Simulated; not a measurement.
# In2S3 (alpha (ferroelectric) quintuple layer): the gap up the ladder of methods, part 2 of 2

Wanted: a ladder of band gaps for In2S3 (alpha (ferroelectric) quintuple layer), from density functionals to G0W0.

Density functionals, hybrids and G0W0, plane waves, PAW. Known limits of the many-body steps: finite bands, screening cutoff and k mesh; no spin-orbit coupling in G0W0; d shells not analysed; screening cutoff under 40 eV in some runs; crude mesh.

So far. Step 5 (PBE0 on the 3×3×1 mesh): Over mesh and listed points the gap is 2.708 eV, from k = (0.000, 0.167, 0.000) to k = Γ. The least direct gap found is 2.775 eV, at k = Γ. On the 3×3×1 mesh alone the same run gives 2.775 eV, so that mesh misses an edge of PBE0: 2.775 − 2.708 = +0.067 eV. PBE0 against HSE06: 2.708 − 2.019 = +0.689 eV, with the same mesh, files and cutoff, and both edges at the same k points. The program's warnings for this run: metallic iterate; xc potential rough in thin density.

In doubt: masses and optical values from hybrid runs of this build are listed as unsure (step 7), which bears on the screening that GW takes from such a start.

**7. G0W0@HSE06, 6×6×1 mesh, 266 empty bands, screening to 39 eV, PAW set soft_1 files**

This step: G0W0 on HSE06, plane waves, PAW; PAW set soft_1.

input.yaml reads:

```yaml
crystal:
  lattice:
    - [3.9282506476, 0.0, 0.0]
    - [-1.9641253238, 3.4019648532, 0.0]
    - [0.0, 0.0, 36.0]
  atoms:
    - { symbol: S, position: [0.0, 0.0, 0.5887196064] }
    - { symbol: In, position: [0.3333333333, 0.6666666667, 0.556910263] }
    - { symbol: S, position: [0.3333333333, 0.6666666667, 0.4899524445] }
    - { symbol: In, position: [0.6666666667, 0.3333333333, 0.4447560755] }
    - { symbol: S, position: [0.0, 0.0, 0.4112803936] }
  periodic: [true, true, false]
kpoints:
  mp_grid: { grid: [6, 6, 1] }
hamiltonian:
  xc: hse06
  pseudopotentials: { kind: paw, paw: { folder: soft_1 } }
scf:
  occupations: { method: fixed }
gw:
  n_empty_bands: 266
  ecut_chi: 39.0
  qp_bands: [v2, c2]
  qp_kpoints: band_edges
  screening: { model: contour_deformation }
```

Command:

```sh
$ dft run input.yaml --threads 4 --pin off --max-ram 17510MiB --backend cpu --events-out ev --progress --plain --runs-dir out
```

Numbers of over 12 decimals in the logs are rounded to 6 here.

Output:

```text
[...]
Crystal: 5 atoms, lattice volume = 481.096 Å³
Basis set: ecut = 420 eV, 9529 PW (Γ)
Bands: 27, of which v1, the nominal top of the filled ones, is band 22 counted from 1 (21 counted from 0)
Symmetry: 6 space group operations
[...]
k-points: 7 of 36 (time reversal used)
[...]
1    23     -4.1049   -10.0171    -2.8296   -13.7465  0.8060    -3.1933    -3.2051  root
     1    24     -2.6805    -9.8182    -3.0764   -13.8080  0.8033    -1.7531    -1.7672  root
[...]
6    21     -8.3602   -17.7477     2.1816   -15.5073  0.7661    -8.4191    -8.4190  root
     6    22     -7.1617   -17.7557     2.3411   -15.3688  0.7636    -7.2075    -7.2074  root
     6    23     -3.1542    -8.1184    -2.9865   -11.8777  0.8100    -2.3724    -2.3814  root
     6    24     -2.9040   -10.0788    -3.1695   -14.2906  0.7986    -1.8418    -1.8617  root
[key lines of the parts left out:]
Free energy (F): -13914.350384 eV
Fermi energy:    -6.966080 eV
```

The job ended after 8.2 min (4 threads of Arm Neoverse V2, shared host; peak memory 7.4 GiB).

Numbers from this step:

```yaml
bands_summed: 288
plane_waves_in_the_screening_matrix: 217
g0w0_gap_over_the_corrected_points: 2.735 eV
k_of_the_valence_top: 0, 0.1667, 0
k_of_the_conduction_bottom: 0, 0, 0
starting_gap_on_the_mesh: 1.970 eV
z_at_the_valence_top: 0.7769
z_at_the_conduction_bottom: 0.8146
least_direct_g0w0_gap_over_the_corrected_points: 2.781 eV
```

Over all 7 irreducible mesh points the G0W0 gap is 2.735 eV, from k = (0.000, 0.167, 0.000) to k = Γ. The HSE06 gap of this run on the mesh is 1.970 eV. The two states that bound the G0W0 gap lie that far apart at the start, so the correction of the gap is 2.735 − 1.970 = +0.765 eV. G0W0@HSE06 against G0W0@PBE with 288 bands (a further run, in the table below): 2.735 − 2.295 = +0.440 eV, with the same mesh, files and cutoffs, and both edges at the same k points. The program's warnings for this run: metallic iterate.

**8. Gap and time by level**

Each gap is the least one over the points named; times are wall times on shared hosts, not benchmarks. A G0W0 time includes the run's own self-consistent start. Runs with listed points see these and the mesh alone, so an edge that moves elsewhere is missed. Rows marked * are further runs, not shown as steps, whose inputs differ from the G0W0 step on the same start in the columns given; solver thresholds can differ too.

| level | mesh | files, cutoff | bands summed, screening | points | gap (eV) | valence top | conduction bottom | least direct gap (eV) | time |
| --- | --- | --- | --- | --- | --- | --- | --- | --- | --- |
| PBE | 6×6×1 | soft_1 PAW, 420 eV | - | mesh and path | 1.163 | (0.000, 0.167, 0.000) | Γ | 1.239 | 7 s |
| PBE+SOC | 6×6×1 | soft_1 PAW, 420 eV | - | mesh and path | 1.162 | (0.000, 0.167, 0.000) | Γ | 1.213 | 52 s |
| HSE06 | 3×3×1 | soft_1 PAW, 420 eV | - | mesh and listed points | 2.019 | (0.000, 0.167, 0.000) | Γ | 2.076 | 48 s |
| PBE0 | 3×3×1 | soft_1 PAW, 420 eV | - | mesh and listed points | 2.708 | (0.000, 0.167, 0.000) | Γ | 2.775 | 46 s |
| G0W0@PBE* | 6×6×1 | soft_1 PAW, 420 eV | 116, 19.5 eV | all 7 irreducible mesh points | 2.380 | (0.000, 0.167, 0.000) | Γ | 2.456 | 34 s |
| G0W0@PBE* | 6×6×1 | soft_1 PAW, 420 eV | 288, 39 eV | all 7 irreducible mesh points | 2.295 | (0.000, 0.167, 0.000) | Γ | 2.370 | 1.9 min |
| G0W0@PBE | 6×6×1 | soft_1 PAW, 420 eV | 594, 65 eV | all 7 irreducible mesh points | 2.325 | (0.000, 0.167, 0.000) | Γ | 2.395 | 8.3 min |
| G0W0@PBE* | 3×3×1 | soft_1 PAW, 420 eV | 288, 39 eV | all 3 irreducible mesh points | 2.029 | (0.000, 0.333, 0.000) | Γ | 2.043 | 33 s |
| G0W0@HSE06 | 6×6×1 | soft_1 PAW, 420 eV | 288, 39 eV | all 7 irreducible mesh points | 2.735 | (0.000, 0.167, 0.000) | Γ | 2.781 | 8.2 min |

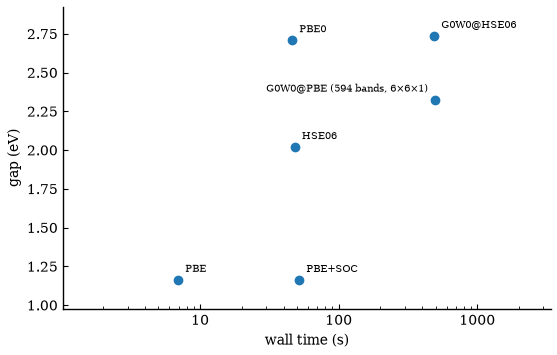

Gap against wall time for the runs shown as steps.

**9. Results**

```json
{
  "PBE, over mesh and path": "1.163 eV",
  "PBE+SOC, over mesh and path": "1.162 eV",
  "HSE06, over mesh and listed points": "2.019 eV",
  "PBE0, over mesh and listed points": "2.708 eV",
  "G0W0@PBE (594 bands, 6×6×1), over all 7 irreducible mesh points": "2.325 eV",
  "G0W0@HSE06, over all 7 irreducible mesh points": "2.735 eV",
  "known limits": "finite bands, screening cutoff and k mesh; no spin-orbit coupling in G0W0; d shells not analysed; screening cutoff under 40 eV in some runs; crude mesh"
}
```

**Reading.** The rows run from 1.162 eV (PBE+SOC) to 2.735 eV (G0W0@HSE06). They differ in mesh, bands and screening cutoff of G0W0 and the points over which the gap was sought as well as in level, so only pairs that share these are like for like. PBE+SOC against PBE: 1.162 − 1.163 = −0.001 eV, with the same mesh, set of files (read in its fully relativistic form for the spin-orbit run) and cutoff, and both edges at the same k points. PBE0 against HSE06: 2.708 − 2.019 = +0.689 eV, with the same mesh, files and cutoff, and both edges at the same k points. G0W0@HSE06 against G0W0@PBE with 288 bands: 2.735 − 2.295 = +0.440 eV, with the same mesh, files and cutoffs, and both edges at the same k points. G0W0@PBE (594 bands, 6×6×1) moves the gap of its own start on the mesh by 2.325 − 1.163 = +1.162 eV, between the same two levels. Both edges that PBE shows over mesh and path lie at k points where levels were corrected. Levels at other points were not corrected, so a lower G0W0 gap elsewhere in the zone is not ruled out. G0W0@HSE06 moves the gap of its own start on the mesh by 2.735 − 1.970 = +0.765 eV, between the same two levels. Both edges that HSE06 shows over mesh and listed points lie at k points where levels were corrected. Levels at other points were not corrected, so a lower G0W0 gap elsewhere in the zone is not ruled out. What spin-orbit coupling does to the G0W0 levels was not computed, so no sum with the G0W0 gap is formed. For G0W0@PBE: from 116 bands and 19.5 eV to 594 bands and 65 eV the gap moves by 2.325 − 2.380 = −0.055 eV (rung by rung 2.380, 2.295, 2.325 eV); bands and screening cutoff rise together, so their parts are not told apart. The gap turns back along the series (2.380, 2.295, 2.325 eV), so no line is drawn and the limit is not known. The other G0W0 rows are shown at one basis each (288 bands), so their distance from the limit is not known here. With the 3×3×1 mesh in place of the 6×6×1 mesh and all else as in the G0W0@PBE row with 288 bands, the gap differs by 2.029 − 2.295 = −0.266 eV, and that of the start by 1.228 − 1.163 = +0.065 eV; an edge lies at another k point, so this need not be the shift of one pair of states. For G0W0@HSE06: the program's warnings for this run: metallic iterate. The G0W0 runs are scalar-relativistic. One-shot GW is known to converge slowly in bands for compounds with shallow d shells. The cell holds In; the filling of the d shell and its place against the gap were not analysed here. G0W0 is shown with one set of atomic data (soft_1 PAW), so the error from the files is not known here. A screening cutoff under 40 eV is crude: G0W0@HSE06 with 288 bands at 39 eV, G0W0@PBE with 116 bands at 19.5 eV and G0W0@PBE with 288 bands at 39 eV. The 3×3×1 mesh is crude for this cell: the images of its supercell lie only 12 Å apart. Failed or unusable runs of this series, left out of the table: G0W0@PBE (6×6×1 mesh, soft_1 PAW files, 420 eV, 1051 empty bands) reached its time limit after 25 min.

[Paths, hosts, dates, memory and timing lines, banners, echoed tables and standing remarks are left out of the program output.]

[Logs are printed without paths, hosts, clocks, repeated set-up lines and the standing remarks that a program may print on its own settings, such as how far it seeks lower states.]

[Runs of the session that timed out or met a known fault of the program may be left out.]

[Cells called generated may have been cut or substituted from an entry of the Crystallography Open Database or the Materials Project.]

[Hosts, paths, dates, database ids (printed as entryN), source tags and the programs' standing remarks are cut or masked in the printed files.]
